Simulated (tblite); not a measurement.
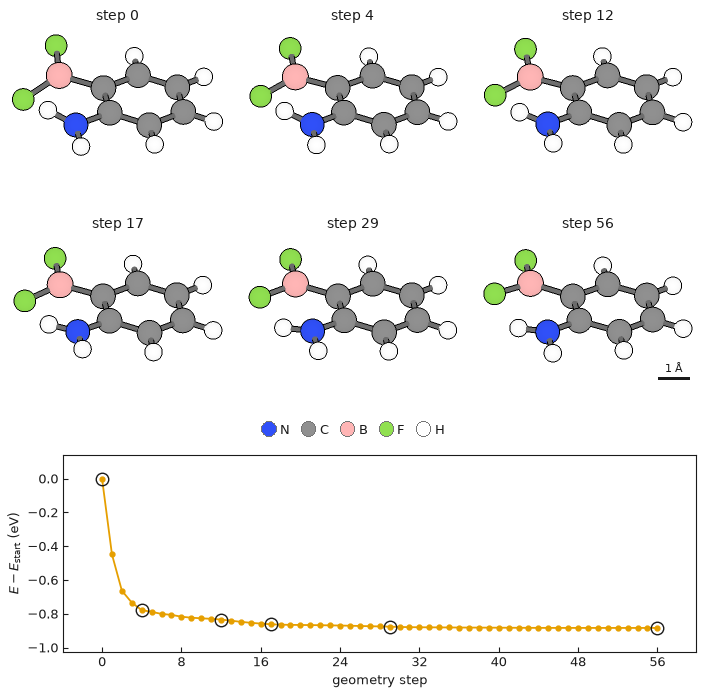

Frames of a relaxation of C6H6BF2N, marked on the history of the run. Style: ball-and-stick. Shown from a free direction.

The calculation used tblite, GFN2-xTB geometry optimisation, gas phase. 

What happens along the run?

The largest move after the best rigid fit is that of an F atom, 0.51 Å. Largest moves by element: F 0.51 Å, H 0.46 Å, N 0.07 Å, C 0.05 Å, B 0.05 Å. Near-neighbour distances that change, for instance: B–F 1.449 → 1.333 Å, C–N 1.448 → 1.360 Å, B–C 1.591 → 1.538 Å, H–N 1.048 → 1.005 Å. Bond angles that change, for instance: F–B–F 118.4° → 112.5°, C–B–F 120.8° → 125.1°, C–B–F 119.3° → 122.4°. After 56 geometry steps the energy has fallen by 0.884 eV. From step 0 to 4: F atoms move most (0.14 Å), energy −0.778 eV. From step 4 to 12: an H atom moves most (0.14 Å), energy −0.056 eV. From step 12 to 17: an H atom moves most (0.18 Å), energy −0.028 eV. From step 17 to 29: an F atom moves most (0.15 Å), energy −0.014 eV. From step 29 to 56: an F atom moves most (0.13 Å), energy −0.008 eV.

Cost: the GFN2-xTB geometry optimisation behind this (16 atoms in its input) needed 0.62 s of wall time on one thread of Arm Neoverse N1, with a peak memory of 0.18 GiB. The host was shared, so the time is rough.
